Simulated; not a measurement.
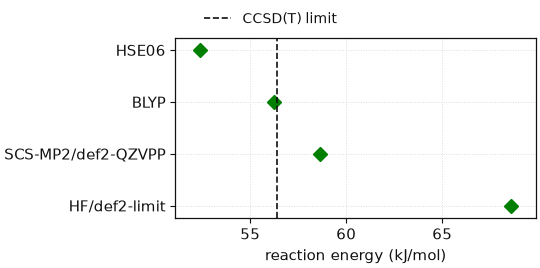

Electronic reaction energy of GeSiH₅OCl (Cl[SiH2][O][GeH3]) + SiNH₄F (N[SiH2]F) → Si₂NH₅ClF (F[SiH2]N[SiH2]Cl) + GeH₄O ([OH][GeH3]) (SMILES in brackets) at several levels (functionals in def2-TZVPP unless a basis is named), isolated molecules at PBE0-D4 triple-zeta geometries, minima by their frequencies, no zero-point or thermal terms. The line is frozen-core CCSD(T) at the basis limit (MP2 extrapolated from triple and quadruple zeta, plus CCSD(T) less MP2 in a smaller set). The distance of SCS-MP2/def2-QZVPP to the limit includes basis error.

### Which level comes closest to the line (CCSD(T) limit), and which misses most?

Closest BLYP (56.2 kJ/mol), against 56.4 kJ/mol; farthest HF/def2-limit (68.6 kJ/mol).

### Give the values.

```csv
level,kJ/mol,less CCSD(T) limit
HSE06,52.4,−4.0
BLYP,56.2,−0.1
SCS-MP2/def2-QZVPP,58.6,2.3
HF/def2-limit,68.6,12.2
CCSD(T) limit,56.4,0.0
```

Known limits of this run: no scalar relativity up to krypton; outer-core shells are correlated without core-valence functions, which makes the correlated values less sure; one conformer of each flexible molecule.
